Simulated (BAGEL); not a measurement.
# CH5BClN (SMILES NCBCl): levels of theory compared

We compute a comparison of 3 runs (HF/STO-3G, HF/6-31G*, RI-MP2/6-31G*) of CH5BClN. 

The results are computed with BAGEL 1.2.2.

40 further runs of the same task are left out: 8 that didn't finish, 32 set aside as unsound or not needed.

### Step 1. Starting point

CH5BClN has 9 atoms, charge 0, and is taken as a singlet. As SMILES, `NCBCl`. The N1–H5 distance was set to 1.314 Å, away from the relaxed value.

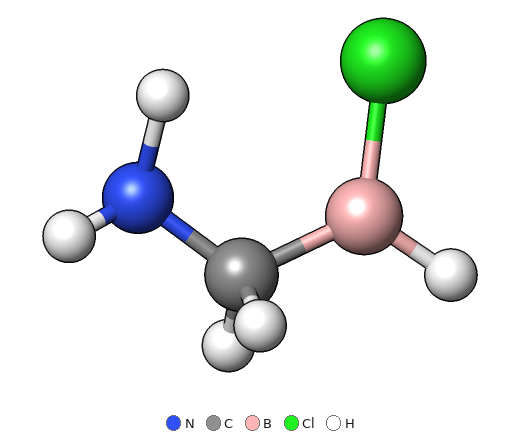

Viewed from a chosen angle; nitrogen blue, carbon grey, boron pink, chlorine green, hydrogen white.

### Step 2. A single-point energy at HF/STO-3G (density fitting with qzvpp-jkfit) (run 1)

hf.json

```json
{ "bagel": [

{
  "title": "molecule",
  "basis": "sto-3g",
  "df_basis": "qzvpp-jkfit",
  "angstrom": true,
  "geometry": [
    { "atom": "N", "xyz": [      -1.004157,       0.833819,       0.398310 ] },
    { "atom": "C", "xyz": [       0.082743,      -0.014881,       0.826710 ] },
    { "atom": "B", "xyz": [       0.555643,      -1.123781,      -0.145490 ] },
    { "atom": "Cl", "xyz": [       0.032543,      -1.165381,      -1.813390 ] },
    { "atom": "H", "xyz": [      -0.910300,       1.129300,      -0.878900 ] },
    { "atom": "H", "xyz": [      -1.042157,       1.696419,       0.922310 ] },
    { "atom": "H", "xyz": [       1.031843,       0.518219,       1.056110 ] },
    { "atom": "H", "xyz": [      -0.167557,      -0.507581,       1.777710 ] },
    { "atom": "H", "xyz": [       1.336543,      -1.957881,       0.197110 ] }
  ]
},

{
  "title": "hf"
},

{
  "title": "print",
  "file": "orbitals.molden",
  "orbitals": true
}

]}
```

On the command line:

```bash
$ BAGEL_NUM_THREADS=1 BAGEL hf.json > hf.out
```

Output:

```text
* using 1 threads per process

  ===============================================================
  ===============================================================

  *** Geometry ***

  { "atom" : "N", "xyz" : [     -1.897582,      1.575690,      0.752697 ] },
  { "atom" : "C", "xyz" : [      0.156362,     -0.028121,      1.562255 ] },
  { "atom" : "B", "xyz" : [      1.050013,     -2.123638,     -0.274936 ] },
  { "atom" : "Cl", "xyz" : [      0.061497,     -2.202251,     -3.426810 ] },
  { "atom" : "H", "xyz" : [     -1.720218,      2.134068,     -1.660880 ] },
  { "atom" : "H", "xyz" : [     -1.969391,      3.205767,      1.742913 ] },
  { "atom" : "H", "xyz" : [      1.949901,      0.979292,      1.995759 ] },
  { "atom" : "H", "xyz" : [     -0.316637,     -0.959189,      3.359385 ] },
  { "atom" : "H", "xyz" : [      2.525700,     -3.699859,      0.372484 ] },

  Number of auxiliary basis functions:      445

  Since a DF basis is specified, we compute 2- and 3-index integrals:
    o Being stored without compression. Storage requirement is 0.003 GB

  Number of basis functions:       29
  Number of electrons      :       40

    * METHOD: MOLECULE                             0.14

  *** RHF ***

  === Nuclear Repulsion ===
   140.9414900121

      * DIIS with orbital gradients will be used.

  === RHF iteration (sto-3g) ===
      0       -572.90624964          0.01380597           0.01
      1       -572.96954133          0.00333301           0.01
      2       -572.97346037          0.00090652           0.01
      3       -572.97390915          0.00015987           0.01
      4       -572.97392826          0.00006670           0.01
      5       -572.97393223          0.00001195           0.01
      6       -572.97393234          0.00000411           0.01
      7       -572.97393235          0.00000078           0.01
      8       -572.97393235          0.00000017           0.01
      9       -572.97393235          0.00000004           0.01
     10       -572.97393235          0.00000001           0.01
     11       -572.97393235          0.00000000           0.01
    * SCF iteration converged.

    * Permanent dipole moment:
           (   -0.622129,    -0.416322,    -0.648980) a.u.

    * METHOD: HF                                   0.25

    * METHOD: PRINT                                0.00

  ===============================================================
```

It took 0.52 s on 1 thread of Arm Neoverse V1, shared host.

### Step 3. A single-point energy at HF/6-31G(d) (density fitting with qzvpp-jkfit, spherical functions) (run 2)

hf.json: that of step 2 with these lines changed.

```diff
@@ -4,3 +4,3 @@
   "title": "molecule",
-  "basis": "sto-3g",
+  "basis": "6-31gs.json",
   "df_basis": "qzvpp-jkfit",
@@ -21,3 +21,4 @@
 {
-  "title": "hf"
+  "title": "hf",
+  "charge": 0
 },
```

The basis set 6-31G* is read from a file made from the Basis Set Exchange's data (not shown).

On the command line:

```bash
$ BAGEL_NUM_THREADS=1 BAGEL hf.json > hf.out
```

Output:

```text
* using 1 threads per process

  ===============================================================
  ===============================================================

  *** Geometry ***

  { "atom" : "N", "xyz" : [     -1.897582,      1.575690,      0.752697 ] },
  { "atom" : "C", "xyz" : [      0.156362,     -0.028121,      1.562255 ] },
  { "atom" : "B", "xyz" : [      1.050013,     -2.123638,     -0.274936 ] },
  { "atom" : "Cl", "xyz" : [      0.061497,     -2.202251,     -3.426810 ] },
  { "atom" : "H", "xyz" : [     -1.720218,      2.134068,     -1.660880 ] },
  { "atom" : "H", "xyz" : [     -1.969391,      3.205767,      1.742913 ] },
  { "atom" : "H", "xyz" : [      1.949901,      0.979292,      1.995759 ] },
  { "atom" : "H", "xyz" : [     -0.316637,     -0.959189,      3.359385 ] },
  { "atom" : "H", "xyz" : [      2.525700,     -3.699859,      0.372484 ] },

  Number of auxiliary basis functions:      445

  Since a DF basis is specified, we compute 2- and 3-index integrals:
    o Being stored without compression. Storage requirement is 0.017 GB

  Number of basis functions:       70
  Number of electrons      :       40

    * METHOD: MOLECULE                             0.20

  *** RHF ***

  === Nuclear Repulsion ===
   140.9414900121

      * DIIS with orbital gradients will be used.

  === RHF iteration (6-31gs.json) ===
      0       -579.21389300          0.01900314           0.05
      1       -579.32431575          0.01025530           0.04
      2       -579.36138666          0.00194185           0.04
      3       -579.36335355          0.00030653           0.04
      4       -579.36343386          0.00011168           0.04
      5       -579.36344639          0.00003345           0.04
      6       -579.36344768          0.00000888           0.04
      7       -579.36344777          0.00000246           0.04
      8       -579.36344777          0.00000071           0.04
      9       -579.36344777          0.00000027           0.04
     10       -579.36344777          0.00000011           0.04
     11       -579.36344777          0.00000004           0.04
     12       -579.36344777          0.00000002           0.04
     13       -579.36344777          0.00000001           0.04
    * SCF iteration converged.

    * Permanent dipole moment:
           (   -0.551710,    -0.454297,    -0.506200) a.u.

    * METHOD: HF                                   0.74

    * METHOD: PRINT                                0.01

  ===============================================================
```

Run time: 1.1 s. Hardware: 1 thread of Arm Neoverse V1, shared host; peak memory 0.094 GiB.

### Step 4. The energy at RI-MP2/6-31G(d) (density fitting with qzvpp-jkfit, spherical functions) (run 3)

mp2.json

```json
{ "bagel": [

{
  "title": "molecule",
  "basis": "6-31gs.json",
  "df_basis": "qzvpp-jkfit",
  "angstrom": true,
  "geometry": [
    { "atom": "N", "xyz": [      -1.004157,       0.833819,       0.398310 ] },
    { "atom": "C", "xyz": [       0.082743,      -0.014881,       0.826710 ] },
    { "atom": "B", "xyz": [       0.555643,      -1.123781,      -0.145490 ] },
    { "atom": "Cl", "xyz": [       0.032543,      -1.165381,      -1.813390 ] },
    { "atom": "H", "xyz": [      -0.910300,       1.129300,      -0.878900 ] },
    { "atom": "H", "xyz": [      -1.042157,       1.696419,       0.922310 ] },
    { "atom": "H", "xyz": [       1.031843,       0.518219,       1.056110 ] },
    { "atom": "H", "xyz": [      -0.167557,      -0.507581,       1.777710 ] },
    { "atom": "H", "xyz": [       1.336543,      -1.957881,       0.197110 ] }
  ]
},

{ "title": "hf" },

{ "title": "mp2", "ncore": 8 }

]}
```

The basis set 6-31G* is read from a file made from the Basis Set Exchange's data (not shown).

On the command line:

```bash
$ BAGEL_NUM_THREADS=1 BAGEL mp2.json > mp2.out
```

Output:

```text
* using 1 threads per process

  ===============================================================
  ===============================================================

  *** Geometry ***

  { "atom" : "N", "xyz" : [     -1.897582,      1.575690,      0.752697 ] },
  { "atom" : "C", "xyz" : [      0.156362,     -0.028121,      1.562255 ] },
  { "atom" : "B", "xyz" : [      1.050013,     -2.123638,     -0.274936 ] },
  { "atom" : "Cl", "xyz" : [      0.061497,     -2.202251,     -3.426810 ] },
  { "atom" : "H", "xyz" : [     -1.720218,      2.134068,     -1.660880 ] },
  { "atom" : "H", "xyz" : [     -1.969391,      3.205767,      1.742913 ] },
  { "atom" : "H", "xyz" : [      1.949901,      0.979292,      1.995759 ] },
  { "atom" : "H", "xyz" : [     -0.316637,     -0.959189,      3.359385 ] },
  { "atom" : "H", "xyz" : [      2.525700,     -3.699859,      0.372484 ] },

  Number of auxiliary basis functions:      445

  Since a DF basis is specified, we compute 2- and 3-index integrals:
    o Being stored without compression. Storage requirement is 0.017 GB

  Number of basis functions:       70
  Number of electrons      :       40

    * METHOD: MOLECULE                             0.19

  *** RHF ***

  === Nuclear Repulsion ===
   140.9414900121

      * DIIS with orbital gradients will be used.

  === RHF iteration (6-31gs.json) ===
      0       -579.21389300          0.01900314           0.04
      1       -579.32431575          0.01025530           0.04
      2       -579.36138666          0.00194185           0.04
      3       -579.36335355          0.00030653           0.04
      4       -579.36343386          0.00011168           0.04
      5       -579.36344639          0.00003345           0.04
      6       -579.36344768          0.00000888           0.04
      7       -579.36344777          0.00000246           0.04
      8       -579.36344777          0.00000071           0.04
      9       -579.36344777          0.00000027           0.04
     10       -579.36344777          0.00000011           0.04
     11       -579.36344777          0.00000004           0.04
     12       -579.36344777          0.00000002           0.04
     13       -579.36344777          0.00000001           0.04
    * SCF iteration converged.

    * Permanent dipole moment:
           (   -0.551710,    -0.454297,    -0.506200) a.u.

    * METHOD: HF                                   0.69

  *** RHF ***

  === Nuclear Repulsion ===
   140.9414900121

      * DIIS with orbital gradients will be used.

  === RHF iteration (6-31gs.json) ===
      0       -579.36344777          0.00000000           0.04
    * SCF iteration converged.

    * Permanent dipole moment:
           (   -0.551710,    -0.454297,    -0.506200) a.u.

  === DF-MP2 calculation ===

    * freezing 8 orbitals
    * 3-index integral transformation done
    * assembly done

      MP2 correlation energy:   -0.5012144880      0.02

      MP2 total energy:       -579.8646622628

    * METHOD: MP2                                  0.12

  ===============================================================
```

Wall time 1.1 s (1 thread of Arm Neoverse V1, shared host); peak memory 0.093 GiB.

### Step 5. All runs side by side

| run | level | frozen core orbitals | energy (Eh) | dipole moment (D) | HOMO energy (eV) | LUMO energy (eV) | wall time |
| --- | --- | --- | --- | --- | --- | --- | --- |
| 1 | HF/STO-3G (density fitting with qzvpp-jkfit) | – | -572.973932 | 2.52 | -8.52 | 6.07 | 0.52 s |
| 2 | HF/6-31G* (density fitting with qzvpp-jkfit, spherical functions) | – | -579.363448 | 2.23 | -10.46 | 2.91 | 1.1 s |
| 3 | RI-MP2/6-31G* (density fitting with qzvpp-jkfit, spherical functions) | 8 | -579.864662 | – | – | – | 1.1 s |

### Step 6. Outcome

| quantity | value |
| --- | --- |
| run 3: total energy | -579.86466 Eh |
| run 3: correlation energy (8 core orbitals frozen) | -501.2 mEh |

What this shows: In run 1 the basis is minimal, so the values are rough. All runs together took 2.7 s, the longest 1.1 s.
